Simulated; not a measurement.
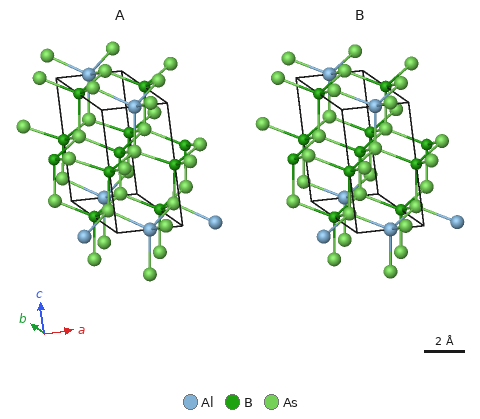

Two geometries of crystalline AlB$_{3}$As$_{4}$ (a generated structure, set up in Amm2) (coarse preliminary run), drawn at one scale. One is the start of a relaxation, the other its converged end. A ball-and-stick model of the cell of the calculation, seen slightly off an axis.

Theory: DFT PBE, scalar-relativistic, plane waves, PAW. Settings: plane-wave cutoff 420 eV; k-point mesh 6 × 4 × 4; occupations gaussian; smearing width 0.1 eV; no spin polarisation; cell and atoms relaxed; force threshold 0.04 eV/Å; at most 70 steps.

### Which one is relaxed?

Structure A is the relaxed one. An As atom moves most relative to the cell: 0.21 Å along [0 1 1]. Largest moves by element: As 0.21 Å, B 0.03 Å, Al 0.01 Å. The drawn cell changes as follows: a 3.621 → 3.551 Å (−1.9 %), b = c 6.271 → 6.250 Å (−0.3 %), α 70.5° → 70.2°; the volume changes by −2.8 %. Near-neighbour distances that change, for instance: As–B 2.217 → 2.071 Å, Al–As 2.217 → 2.350 Å, Al–As 2.217 → 2.321 Å, As–B 2.217 → 2.137 Å. Among the angles between lasting bonds that change: Al–As–Al 109.5° → 99.8°, As–Al–As 109.5° → 99.8°, B–As–B 109.5° → 117.2°. The space group stays Amm2 (No. 38). Over 4 accepted moves (5 points after the start) the energy falls by 132 meV per atom. Largest force component: 4.3 eV/Å at the start, 0.01 eV/Å at the end. The pressure goes from −0.32 to −0.04 GPa. The SCF was repeated once at an unchanged geometry on a basis and grid sized afresh for the cell, which shifted the energy by 0.2 meV per atom at most.

The PBE cell relaxation behind this (8 atoms in its input) took 3 min on one thread of Intel Xeon at 2.5 GHz (Skylake/Cascade Lake), with a peak memory of 0.45 GiB. Command: `dft run input.yaml --threads 1 --pin off --max-ram 2560MiB --backend cpu --events-out ev --progress --plain --runs-dir out`. The host was shared, so the time is rough. The program was a development build.
